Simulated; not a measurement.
# Geometry relaxation of CH2ClF3Ga

The run: geometry relaxation of CH2ClF3Ga, multiplicity 2. Method and program: UKS PBE/def2-SVP.

The input holds or restrains some coordinates. It belongs to a series of runs on one base structure; here: pulled along the bonds that form and break, towards end A.

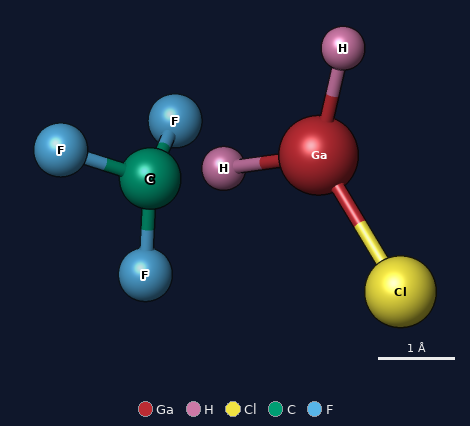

*The structure as given in the input (ball-and-stick view, seen at a tilt). Sticks mark near contacts.*

Bond lengths as drawn: Cl–Ga 2.24 Å, C–F 1.33 Å and Ga–H 1.57 to 1.82 Å.

**Key numbers**

| quantity | value |
| --- | --- |
| outcome | converged under the restraints of the input |
| total energy | −74080.1886 eV |
| mean-field energy | −74080.1886 eV |
| ⟨S²⟩ | 0.752 |
| largest force (length of the vector) at the end, held atoms and coordinates included | 0.155 eV/Å |
| hardware | 4 threads of Arm Neoverse V1, 24 GiB of memory available, shared host |
| wall time | 18 s (CPU time 69 s) |
| peak memory | 0.2 GiB |

**Input**
```yaml
crystal:
  periodic: [false, false, false]
  atoms:
    - { symbol: Ga, position_ang: [0.0, 0.0, 0.0] }
    - { symbol: H, position_ang: [0.0, 0.0, 1.82] }
    - { symbol: Cl, position_ang: [1.9398, 0.0, -1.12] }
    - { symbol: H, position_ang: [-1.3596, 0.0, -0.785] }
    - { symbol: C, position_ang: [0.0, 0.0, 3.23] }
    - { symbol: F, position_ang: [-0.6774, -1.055, 3.674] }
    - { symbol: F, position_ang: [1.2523, -0.0592, 3.674] }
    - { symbol: F, position_ang: [-0.5749, 1.1141, 3.674] }
magnetization:
  spin_polarized: true
  initial_magnetization: 1
basis:
  gaussian: { orbitals: def2-SVP }
hamiltonian:
  xc: pbe
relax:
  f_tol: 0.15
  max_steps: 25
  restrain:
    - { distance: [1, 4], at: 2.31, k: 30.0 }
    - { distance: [0, 1], at: 1.57, k: 30.0 }
```

Run as:
```bash
dft run input.yaml --threads 4 --pin off --max-ram 5120MiB --backend cpu --events-out ev --progress --plain --runs-dir out
```

**The program's output**
```
The last accepted step is kept in [file] (removed where the run ends without a failure and the disk answers)
Engine: dft, aarch64-unknown-linux-gnu
Functional definition: PBE
  parameter kappa = 0.804
  parameter beta = 0.06672455060314922
  exchange = pbe_x(kappa = kappa, mu = beta*pi^2/3)
  correlation = pbe_c(beta = beta)
1268 factors; their error is unknown
mean field evaluation 1: about -74077.9521 eV, gradient 3.1e1 eV
mean field evaluation 2: about -74072.3963 eV, gradient 5.2e1 eV
mean field evaluation 4: about -74080.7122 eV, gradient 2.4e0 eV
mean field evaluation 8: about -74080.7438 eV, gradient 7.0e-2 eV
mean field evaluation 16: about -74080.6650 eV, gradient 9.5e-5 eV
mean field -74080.66495516 eV, -2722.4142234238 hartree, gradient 3.2e-5 eV, S^2 0.753245; 1 other end points of the search recorded, 0 dependent functions left out
the calculation of the forces begins
reference -74080.66498983 eV, -2722.4142246981 hartree; 42, 41 occupied and 74, 75 virtual orbitals, 1268 factors
relax step   1: F+E_penalty+E_count = -74080.66495516 eV  Δ(F+E_penalty+E_count) = +0.000e0 eV  max|allowed force component| = 2.193e0 eV/Å  E_restraint = 13.08750000 eV  max|allowed force component, restraints' pulls added| = 3.231e1 eV/Å  Δτ_max = 0.0000 Å  (45 SCF iters, accepted)
  distance H 1 - C 4 = 1.4100 Å
  distance Ga 0 - H 1 = 1.8200 Å
these checks for a lower state are left out or cut short: starts, cluster_reference, orbital_swaps, neighbouring_geometries, increment
1268 factors; their error is unknown
mean field -74080.15413600 eV, -2722.3954511662 hartree, gradient 1.5e-5 eV, S^2 0.753689; 0 other end points of the search recorded, 0 dependent functions left out
the calculation of the forces begins
reference -74080.15417049 eV, -2722.3954524334 hartree; 42, 41 occupied and 74, 75 virtual orbitals, 1268 factors
relax step   2: F+E_penalty+E_count = -74080.15413600 eV  Δ(F+E_penalty+E_count) = +5.108e-1 eV  max|allowed force component| = 2.489e0 eV/Å  E_restraint = 5.04702469 eV  max|allowed force component, restraints' pulls added| = 1.793e1 eV/Å  Δτ_max = 0.1948 Å  (36 SCF iters, accepted)
  distance H 1 - C 4 = 1.7324 Å
  distance Ga 0 - H 1 = 1.6235 Å
these checks for a lower state are left out or cut short: starts, cluster_reference, orbital_swaps, neighbouring_geometries, increment
1268 factors; their error is unknown
mean field evaluation 32: about -74079.7641 eV, gradient 5.8e-1 eV
mean field -74079.69722277 eV, -2722.3786599145 hartree, gradient 1.3e-5 eV, S^2 0.751931; 0 other end points of the search recorded, 0 dependent functions left out
the calculation of the forces begins
reference -74079.69725707 eV, -2722.3786611751 hartree; 42, 41 occupied and 74, 75 virtual orbitals, 1268 factors
relax step   3: F+E_penalty+E_count = -74079.69722277 eV  Δ(F+E_penalty+E_count) = +4.569e-1 eV  max|allowed force component| = 3.676e0 eV/Å  E_restraint = 0.87159167 eV  max|allowed force component, restraints' pulls added| = 3.344e0 eV/Å  Δτ_max = 0.1947 Å  (36 SCF iters, accepted)
  distance H 1 - C 4 = 2.0791 Å
  distance Ga 0 - H 1 = 1.5008 Å
these checks for a lower state are left out or cut short: starts, cluster_reference, orbital_swaps, neighbouring_geometries, increment
1268 factors; their error is unknown
mean field -74080.11393871 eV, -2722.3939739429 hartree, gradient 2.2e-5 eV, S^2 0.751614; 0 other end points of the search recorded, 0 dependent functions left out
the calculation of the forces begins
reference -74080.11397242 eV, -2722.3939751817 hartree; 42, 41 occupied and 74, 75 virtual orbitals, 1268 factors
relax step   4: F+E_penalty+E_count = -74080.11393871 eV  Δ(F+E_penalty+E_count) = -4.167e-1 eV  max|allowed force component| = 6.619e-1 eV/Å  E_restraint = 0.05296924 eV  max|allowed force component, restraints' pulls added| = 1.283e0 eV/Å  Δτ_max = 0.1915 Å  (35 SCF iters, accepted)
  distance H 1 - C 4 = 2.2555 Å
  distance Ga 0 - H 1 = 1.5464 Å
these checks for a lower state are left out or cut short: starts, cluster_reference, orbital_swaps, neighbouring_geometries, increment
1268 factors; their error is unknown
mean field -74080.17973153 eV, -2722.3963917845 hartree, gradient 1.3e-5 eV, S^2 0.751581; 0 other end points of the search recorded, 0 dependent functions left out
the calculation of the forces begins
reference -74080.17976545 eV, -2722.3963930311 hartree; 42, 41 occupied and 74, 75 virtual orbitals, 1268 factors
relax step   5: F+E_penalty+E_count = -74080.17973153 eV  Δ(F+E_penalty+E_count) = -6.579e-2 eV  max|allowed force component| = 1.951e-1 eV/Å  E_restraint = 0.00059002 eV  max|allowed force component, restraints' pulls added| = 1.936e-1 eV/Å  Δτ_max = 0.1949 Å  (31 SCF iters, accepted)
  distance H 1 - C 4 = 2.3050 Å
  distance Ga 0 - H 1 = 1.5738 Å
these checks for a lower state are left out or cut short: starts, cluster_reference, orbital_swaps, neighbouring_geometries, increment
1268 factors; their error is unknown
mean field -74080.18846842 eV, -2722.3967128593 hartree, gradient 6.8e-6 eV, S^2 0.751586; 0 other end points of the search recorded, 0 dependent functions left out
the calculation of the forces begins
reference -74080.18850228 eV, -2722.3967141037 hartree; 42, 41 occupied and 74, 75 virtual orbitals, 1268 factors
relax step   6: F+E_penalty+E_count = -74080.18846842 eV  Δ(F+E_penalty+E_count) = -8.737e-3 eV  max|allowed force component| = 1.442e-1 eV/Å  E_restraint = 0.00092343 eV  max|allowed force component, restraints' pulls added| = 1.802e-1 eV/Å  Δτ_max = 0.0736 Å  (31 SCF iters, accepted)
  distance H 1 - C 4 = 2.3076 Å
  distance Ga 0 - H 1 = 1.5775 Å
these checks for a lower state are left out or cut short: starts, cluster_reference, orbital_swaps, neighbouring_geometries, increment
1268 factors; their error is unknown
mean field evaluation 64: about -74080.1886 eV, gradient 2.6e-5 eV
mean field -74080.18857874 eV, -2722.3967169133 hartree, gradient 2.3e-5 eV, S^2 0.751577; 0 other end points of the search recorded, 0 dependent functions left out
the calculation of the forces begins
reference -74080.18861261 eV, -2722.3967181581 hartree; 42, 41 occupied and 74, 75 virtual orbitals, 1268 factors
relax step   7: F+E_penalty+E_count = -74080.18857874 eV  Δ(F+E_penalty+E_count) = -1.103e-4 eV  max|allowed force component| = 1.545e-1 eV/Å  E_restraint = 0.00030623 eV  max|allowed force component, restraints' pulls added| = 1.196e-2 eV/Å  Δτ_max = 0.0116 Å  (32 SCF iters, accepted)
  distance H 1 - C 4 = 2.3094 Å
  distance Ga 0 - H 1 = 1.5745 Å
```

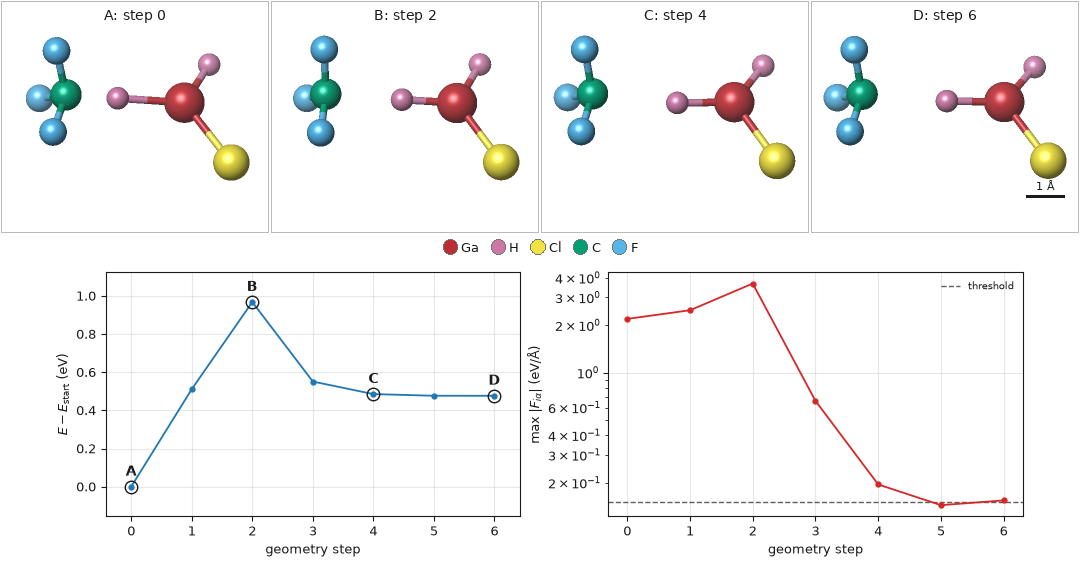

*Frames of the restrained relaxation (ball-and-stick view, seen at a tilt) above the curves, on which the letters mark them (the first geometry is step 0 here and step 1 in the log).*

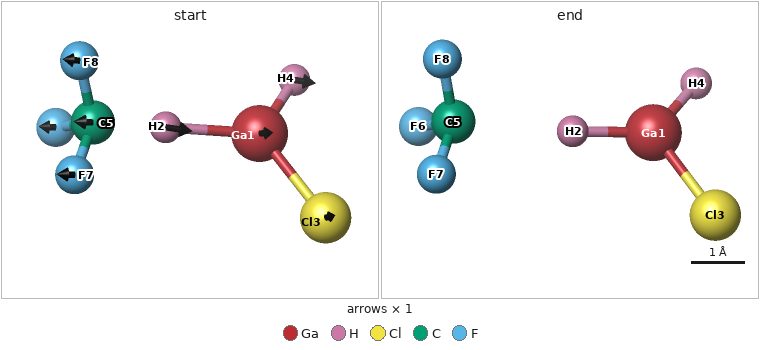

*Before (left) and after (right) the restrained relaxation, at one scale (ball-and-stick view, seen at a tilt). The black arrows give the displacements, at true length.*

H2 moves most after the best rigid fit: 0.52 Å. Largest moves by element: H 0.52 Å, C 0.38 Å, F 0.36 Å, Ga 0.27 Å, Cl 0.21 Å. Among the contacts that change: Ga1–H2 1.820 → 1.574 Å, Ga1–Cl3 2.240 → 2.172 Å. Among the angles that change: H2–Ga1–H4 120.0° → 129.9°, H2–Ga1–Cl3 120.0° → 115.2°. After 6 geometry steps the energy has risen by 0.476 eV. The largest force component goes from 2.2 to 0.15 eV/Å. (Atoms are counted from 1 in the order of the input.)

```
1268 factors; their error is unknown
mean field -74080.18857874 eV, -2722.3967169133 hartree, gradient 2.3e-5 eV, S^2 0.751577; 1 other end points of the search recorded, 0 dependent functions left out
the calculation of the forces begins
reference -74080.18861261 eV, -2722.3967181581 hartree; 42, 41 occupied and 74, 75 virtual orbitals, 1268 factors
Total energy: -74080.18861261 eV, -2722.3967181581 hartree
Atom 0 at    -0.044562    -0.000092    -0.270474 Å, force    -0.020253     0.000007    -0.144464 eV/Å
Atom 1 at     0.052680    -0.000190     1.300995 Å, force     0.006521     0.000022     0.154479 eV/Å
Atom 2 at     1.860174    -0.000035    -1.315333 Å, force     0.003827    -0.000017     0.005724 eV/Å
Atom 3 at    -1.311489     0.000044    -1.202595 Å, force     0.002895    -0.000024     0.001711 eV/Å
Atom 4 at     0.010016     0.000142     3.609971 Å, force     0.010068    -0.000114    -0.015684 eV/Å
Atom 5 at    -0.679624    -1.065542     4.006999 Å, force    -0.000557     0.000337    -0.002576 eV/Å
Atom 6 at     1.269194    -0.059718     4.028573 Å, force    -0.001847     0.000043     0.002923 eV/Å
Atom 7 at    -0.576188     1.125291     4.008863 Å, force    -0.000654    -0.000254    -0.002114 eV/Å
Dipole moment:    -0.299655    -0.000069     0.133687 e Å
```

**Trajectory as extended XYZ (Å, eV, eV/Å), 7 frames, from step=1 to step=7**
```
8
Properties=species:S:1:pos:R:3:forces:R:3 step=1 energy=-74080.66496
Ga    0.0000    0.0000    0.0000    0.8677  -0.0001  -0.4962
H     0.0000    0.0000    1.8200    0.1263  -0.0002   2.1928
Cl    1.9398    0.0000   -1.1200   -0.5686   0.0000   0.2461
H    -1.3596    0.0000   -0.7850   -0.3781   0.0001  -0.4093
C     0.0000    0.0000    3.2300    0.0339  -0.0020  -1.5657
F    -0.6774   -1.0550    3.6740   -0.2302  -0.3564   0.0273
F     1.2523   -0.0592    3.6740    0.3443  -0.0165  -0.0207
F    -0.5749    1.1141    3.6740   -0.1953   0.3751   0.0258
8
Properties=species:S:1:pos:R:3:forces:R:3 step=2 energy=-74080.15414
Ga    0.0085    0.0000    0.0017    0.3254  -0.0001  -0.6262
H     0.0022    0.0000    1.6252    0.2466  -0.0002   1.0050
Cl    1.9330    0.0000   -1.1174   -0.5551   0.0000   0.2741
H    -1.3628    0.0000   -0.7903    0.0180   0.0001  -0.2843
C    -0.0001    0.0000    3.3576    0.0192  -0.0017  -2.4886
F    -0.6878   -1.0712    3.6969   -0.1819  -0.2802   0.7182
F     1.2710   -0.0601    3.6964    0.2825  -0.0135   0.6847
F    -0.5838    1.1312    3.6969   -0.1546   0.2955   0.7171
8
Properties=species:S:1:pos:R:3:forces:R:3 step=3 energy=-74079.69722
Ga    0.0058    0.0000   -0.0698    0.1349   0.0000  -1.0861
H     0.0158    0.0000    1.4309    0.2993  -0.0001   1.5072
Cl    1.9258    0.0000   -1.1174   -0.2629   0.0000   0.0173
H    -1.3640    0.0000   -0.8071   -0.1566   0.0001  -0.5489
C    -0.0007    0.0000    3.5100    0.0190  -0.0003  -3.6761
F    -0.6966   -1.0843    3.7405   -0.2798  -0.4233   1.2676
F     1.2854   -0.0608    3.7394    0.4848  -0.0232   1.2520
F    -0.5912    1.1450    3.7405   -0.2387   0.4469   1.2670
8
Properties=species:S:1:pos:R:3:forces:R:3 step=4 energy=-74080.11394
Ga   -0.0120    0.0000   -0.2598   -0.0434  -0.0001   0.0057
H     0.0792    0.0000    1.2839    0.1130  -0.0001   0.6619
Cl    1.9291    0.0000   -1.2100   -0.0366   0.0000  -0.2216
H    -1.3951    0.0000   -0.9764   -0.0415   0.0000  -0.4542
C    -0.0054    0.0000    3.5378    0.0431   0.0003  -0.3519
F    -0.6918   -1.0700    3.9314    0.0386   0.0798   0.1199
F     1.2639   -0.0600    3.9287   -0.1038   0.0043   0.1199
F    -0.5878    1.1299    3.9313    0.0307  -0.0842   0.1202
8
Properties=species:S:1:pos:R:3:forces:R:3 step=5 energy=-74080.17973
Ga   -0.0424    0.0000   -0.2708   -0.1951   0.0000  -0.0953
H     0.1149   -0.0001    1.2951   -0.0876  -0.0001   0.1825
Cl    1.8712    0.0000   -1.2820    0.0706   0.0000  -0.1433
H    -1.3516    0.0000   -1.1664    0.1936   0.0000   0.0673
C    -0.0037    0.0001    3.5971    0.0525   0.0002  -0.0951
F    -0.6879   -1.0678    4.0003    0.0253   0.0601   0.0250
F     1.2640   -0.0598    3.9934   -0.0785   0.0031   0.0333
F    -0.5842    1.1276    4.0003    0.0193  -0.0633   0.0256
8
Properties=species:S:1:pos:R:3:forces:R:3 step=6 energy=-74080.18847
Ga   -0.0405   -0.0001   -0.2697   -0.0276  -0.0001  -0.1442
H     0.0420   -0.0002    1.3056    0.0287   0.0001   0.1156
Cl    1.8595    0.0000   -1.3261   -0.0074   0.0000   0.0381
H    -1.3044    0.0000   -1.2071    0.0007   0.0000   0.0104
C     0.0091    0.0001    3.6130    0.0094  -0.0003  -0.0357
F    -0.6793   -1.0657    4.0113   -0.0001   0.0012   0.0038
F     1.2697   -0.0597    4.0271   -0.0034   0.0001   0.0078
F    -0.5759    1.1254    4.0128   -0.0004  -0.0010   0.0043
8
Properties=species:S:1:pos:R:3:forces:R:3 step=7 energy=-74080.18858
Ga   -0.0446   -0.0001   -0.2705   -0.0203   0.0000  -0.1445
H     0.0527   -0.0002    1.3010    0.0065   0.0000   0.1545
Cl    1.8602    0.0000   -1.3153    0.0038   0.0000   0.0057
H    -1.3115    0.0000   -1.2026    0.0029   0.0000   0.0017
C     0.0100    0.0001    3.6100    0.0101  -0.0001  -0.0157
F    -0.6796   -1.0655    4.0070   -0.0006   0.0003  -0.0026
F     1.2692   -0.0597    4.0286   -0.0018   0.0000   0.0029
F    -0.5762    1.1253    4.0089   -0.0007  -0.0003  -0.0021
```
